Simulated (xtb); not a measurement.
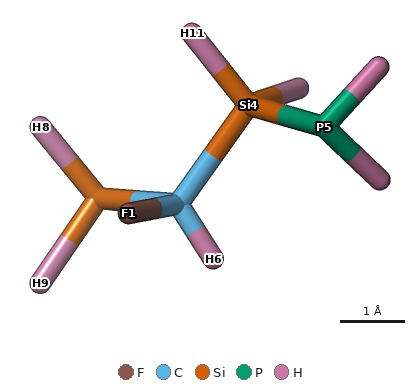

Figure 1. The input geometry (stick view, seen at an oblique angle; atoms are numbered from 1 in the order of the input).

**Geometry relaxation of CH$_{8}$FPSi$_{2}$ (part 1 of 3)**

- system: CH$_{8}$FPSi$_{2}$
- method: GFN1-xTB (xtb 6.7.1)

Log:
```
* xtb version 6.7.1
   ID    Z sym.   atoms
    1    9 f      1
    2    6 c      2
    3   14 si     3, 4
    4   15 p      5
    5    1 h      6-13

           -------------------------------------------------
          |                Calculation Setup                |
           -------------------------------------------------

          program call               : xtb coord --gfn 1 --input xcontrol -o crude --parallel 1
          coordinate file            : coord
          omp threads                :                     1

           -------------------------------------------------
          |                 G F N 1 - x T B                 |
           -------------------------------------------------

      * Hamiltonian:
        H0-scaling (s, p, d)           1.850000    2.250000    2.000000
        zeta-weighting                 0.000000
      * Dispersion:
        s8                             2.400000
        a1                             0.630000
        a2                             5.000000
        s9                             0.000000
      * Repulsion:
        kExp                           1.500000
        rExp                           1.000000
      * Coulomb:
        alpha                          2.000000
        third order                    atomic
        anisotropic                    false
      * Halogen bond correction:
        rad-scale                      1.300000
        damping                        0.440000

          ...................................................
          :                      SETUP                      :
          :.................................................:
          :  # basis functions                  54          :
          :  # atomic orbitals                  51          :
          :  # shells                           29          :
          :  # electrons                        32          :
          :  # halogen bonds                     0          :
          :  max. iterations                   250          :
          :  Hamiltonian                  GFN1-xTB          :
          :  restarted?                      false          :
          :  GBSA solvation                  false          :
          :  PC potential                    false          :
          :  electronic temp.          300.0000000     K    :
          :  accuracy                    1.0000000          :
          :  -> integral cutoff          0.2500000E+02      :
          :  -> integral neglect         0.1000000E-07      :
          :  -> SCF convergence          0.1000000E-05 Eh   :
          :  -> wf. convergence          0.2000000E-04 e    :
          :  Broyden damping             0.4000000          :
          :  net charge                          0          :
          :  unpaired electrons                  0          :
          ...................................................

 iter      E             dE          RMSdq      gap      omega  full diag
   1    -17.9613620 -0.179614E+02  0.549E+00    4.77       0.0  T
   2    -18.0095283 -0.481663E-01  0.345E+00    5.07       1.0  T
   3    -17.9862672  0.232612E-01  0.159E+00    4.68       1.0  T
   4    -18.0223785 -0.361113E-01  0.306E-01    5.17       1.0  T
   5    -18.0238159 -0.143744E-02  0.768E-02    5.18       1.0  T
   6    -18.0238681 -0.522403E-04  0.159E-02    5.17       1.7  T
   7    -18.0238707 -0.260173E-05  0.298E-03    5.17       9.3  T
   8    -18.0238708 -0.557653E-07  0.120E-03    5.17      23.2  T
   9    -18.0238708 -0.408553E-08  0.277E-04    5.17     100.0  T
  10    -18.0238708 -0.247077E-09  0.574E-05    5.17     483.6  T
  11    -18.0238708 -0.229683E-10  0.157E-05    5.17    1764.3  T

   *** convergence criteria satisfied after 11 iterations ***

         #    Occupation            Energy/Eh            Energy/eV
      -------------------------------------------------------------
         1        2.0000           -0.8189431             -22.2846
       ...           ...                  ...                  ...
        10        2.0000           -0.4909055             -13.3582
        11        2.0000           -0.4803953             -13.0722
        12        2.0000           -0.4669707             -12.7069
        13        2.0000           -0.4638599             -12.6223
        14        2.0000           -0.4514057             -12.2834
        15        2.0000           -0.4287782             -11.6676
        16        2.0000           -0.4063590             -11.0576 (HOMO)
        17                         -0.2162752              -5.8851 (LUMO)
        18                         -0.2128146              -5.7910
        19                         -0.1977726              -5.3817
        20                         -0.1923795              -5.2349
        21                         -0.1861403              -5.0651
       ...                                ...                  ...
        51                          1.6278425              44.2958
      -------------------------------------------------------------
                  HL-Gap            0.1900838 Eh            5.1724 eV
             Fermi-level           -0.3113171 Eh           -8.4714 eV

 SCC (total)                   0 d,  0 h,  0 min,  0.040 sec
 SCC setup                      ...        0 min,  0.000 sec (  0.566%)
 Dispersion                     ...        0 min,  0.000 sec (  0.230%)
 classical contributions        ...        0 min,  0.000 sec (  0.094%)
 integral evaluation            ...        0 min,  0.010 sec ( 24.140%)
 iterations                     ...        0 min,  0.011 sec ( 27.005%)
 molecular gradient             ...        0 min,  0.019 sec ( 46.778%)
 printout                       ...        0 min,  0.000 sec (  1.076%)

         :::::::::::::::::::::::::::::::::::::::::::::::::::::
         ::                     SUMMARY                     ::
         :::::::::::::::::::::::::::::::::::::::::::::::::::::
         :: total energy             -17.888310113330 Eh    ::
         :: gradient norm              0.130825998215 Eh/a0 ::
         :: HOMO-LUMO gap              5.172444251280 eV    ::
         ::.................................................::
         :: SCC energy               -18.023870805829 Eh    ::
         :: -> electrostatic           0.024625068977 Eh    ::
         :: repulsion energy           0.140905194670 Eh    ::
         :: dispersion energy         -0.005344502170 Eh    ::
         :: halogen bond corr.         0.000000000000 Eh    ::
         :: add. restraining           0.000000000000 Eh    ::
         :: total charge              -0.000000000000 e     ::
         :::::::::::::::::::::::::::::::::::::::::::::::::::::

      -----------------------------------------------------------
     |                   =====================                   |
     |                        A N C O P T                        |
     |                   =====================                   |
     |               Approximate Normal Coordinate               |
     |                Rational Function Optimizer                |
      -----------------------------------------------------------
      -----------------------------------------------------------
     |                   =====================                   |
     |                        A N C O P T                        |
     |                   =====================                   |
     |               Approximate Normal Coordinate               |
     |                Rational Function Optimizer                |
      -----------------------------------------------------------

          ...................................................
          :                      SETUP                      :
          :.................................................:
          :   optimization level             crude          :
          :   max. optcycles                   200          :
          :   ANC micro-cycles                  20          :
          :   degrees of freedom                33          :
          :.................................................:
          :   RF solver                   davidson          :
          :   write xtbopt.log                true          :
          :   linear?                        false          :
          :   energy convergence         0.5000000E-03 Eh   :
          :   grad. convergence          0.1000000E-01 Eh/α :
          :   maxmium RF displ.          1.0000000          :
          :   Hlow (freq-cutoff)         0.1000000E-01      :
          :   Hmax (freq-cutoff)         5.0000000          :
          :   S6 in model hess.         20.0000000          :
          ...................................................

generating ANC from exact Hessian ...
Using Lindh-Hessian (1995)
 Shifting diagonal of input Hessian by    9.4980769193785206E-003
 Lowest  eigenvalues of input Hessian
    0.000000    0.000000    0.000000    0.000000    0.000000    0.000000
    0.010000    0.010340    0.010801    0.011264    0.012253    0.012907
    0.013833    0.015869    0.016391    0.019908    0.021854    0.024730
 Highest eigenvalues
    0.736072    0.773285    0.783873    0.911488    1.175932    1.212198

........................................................................
.............................. CYCLE    1 ..............................
........................................................................

 iter      E             dE          RMSdq      gap      omega  full diag
   1    -18.0238708 -0.180239E+02  0.490E-06    5.17       0.0  T
   2    -18.0238708 -0.181188E-12  0.167E-06    5.17   16644.4  T
   3    -18.0238708 -0.355271E-14  0.743E-07    5.17   37306.5  T
     SCC iter.                  ...        0 min,  0.004 sec
     gradient                   ...        0 min,  0.018 sec
 * total energy  :   -17.8883101 Eh     change       -0.1904255E-11 Eh
   gradient norm :     0.1308257 Eh/α   predicted     0.0000000E+00 (-100.00%)
   displ. norm   :     0.4078901 α      lambda       -0.3422753E-01
   maximum displ.:     0.2596281 α      in ANC's #19, #22, #5, ...

........................................................................
.............................. CYCLE    2 ..............................
........................................................................

 iter      E             dE          RMSdq      gap      omega  full diag
   1    -18.0250775 -0.180251E+02  0.185E-01    5.24       0.0  T
   2    -18.0252026 -0.125054E-03  0.852E-02    5.23       1.0  T
   3    -18.0252088 -0.624385E-05  0.247E-02    5.24       1.1  T
   4    -18.0252190 -0.102084E-04  0.150E-02    5.23       1.8  T
   5    -18.0252202 -0.110865E-05  0.284E-03    5.23       9.8  T
   6    -18.0252202 -0.239481E-07  0.554E-04    5.23      50.1  T
   7    -18.0252202 -0.246616E-08  0.111E-04    5.23     249.7  T
   8    -18.0252202 -0.293667E-10  0.364E-05    5.23     761.7  T
     SCC iter.                  ...        0 min,  0.007 sec
     gradient                   ...        0 min,  0.020 sec
 * total energy  :   -17.9102072 Eh     change       -0.2189704E-01 Eh
   gradient norm :     0.0394559 Eh/α   predicted    -0.1996106E-01 (  -8.84%)
   displ. norm   :     0.2728248 α      lambda       -0.5661924E-02
   maximum displ.:     0.1023722 α      in ANC's #12, #21, #3, ...

........................................................................
.............................. CYCLE    3 ..............................
........................................................................

 iter      E             dE          RMSdq      gap      omega  full diag
   1    -18.0261550 -0.180262E+02  0.118E-01    5.16       0.0  T
   2    -18.0262196 -0.645695E-04  0.533E-02    5.17       1.0  T
   3    -18.0262584 -0.388029E-04  0.408E-02    5.17       1.0  T
   4    -18.0262711 -0.127845E-04  0.746E-03    5.17       3.7  T
   5    -18.0262713 -0.171562E-06  0.231E-03    5.17      12.0  T
   6    -18.0262713 -0.203387E-07  0.329E-04    5.17      84.3  T
   7    -18.0262713 -0.332420E-09  0.814E-05    5.17     340.9  T
   8    -18.0262713 -0.958522E-11  0.243E-05    5.17    1140.0  T
     SCC iter.                  ...        0 min,  0.007 sec
     gradient                   ...        0 min,  0.020 sec
 * total energy  :   -17.9130122 Eh     change       -0.2805026E-02 Eh
   gradient norm :     0.0148383 Eh/α   predicted    -0.3041683E-02 (   8.44%)
   displ. norm   :     0.2398888 α      lambda       -0.1358630E-02
   maximum displ.:     0.1345066 α      in ANC's #3, #5, #1, ...

........................................................................
.............................. CYCLE    4 ..............................
........................................................................

 iter      E             dE          RMSdq      gap      omega  full diag
   1    -18.0221653 -0.180222E+02  0.487E-02    5.13       0.0  T
   2    -18.0221799 -0.145879E-04  0.288E-02    5.13       1.0  T
   3    -18.0221800 -0.817604E-07  0.122E-02    5.14       2.3  T
   4    -18.0221830 -0.303842E-05  0.468E-03    5.14       5.9  T
   5    -18.0221831 -0.119800E-06  0.100E-03    5.14      27.6  T
   6    -18.0221831 -0.118928E-08  0.393E-04    5.14      70.5  T
   7    -18.0221831 -0.317574E-09  0.940E-05    5.14     295.0  T
   8    -18.0221831 -0.823412E-10  0.126E-05    5.14    2198.0  T
     SCC iter.                  ...        0 min,  0.007 sec
     gradient                   ...        0 min,  0.020 sec
 * total energy  :   -17.9139324 Eh     change       -0.9202516E-03 Eh
   gradient norm :     0.0068653 Eh/α   predicted    -0.7184062E-03 ( -21.93%)
   displ. norm   :     0.3803446 α      lambda       -0.1216770E-02
   maximum displ.:     0.2204748 α      in ANC's #3, #1, #10, ...

........................................................................
.............................. CYCLE    5 ..............................
........................................................................
```

Run time: the xtb run behind this (13 atoms in its input) took 0.55 s of wall time on one thread of Intel Xeon at 2.5 GHz (Skylake/Cascade Lake). Launch command: `xtb coord --gfn 1 --input xcontrol -o crude --parallel 1 > out.txt`. The host was shared with other jobs.
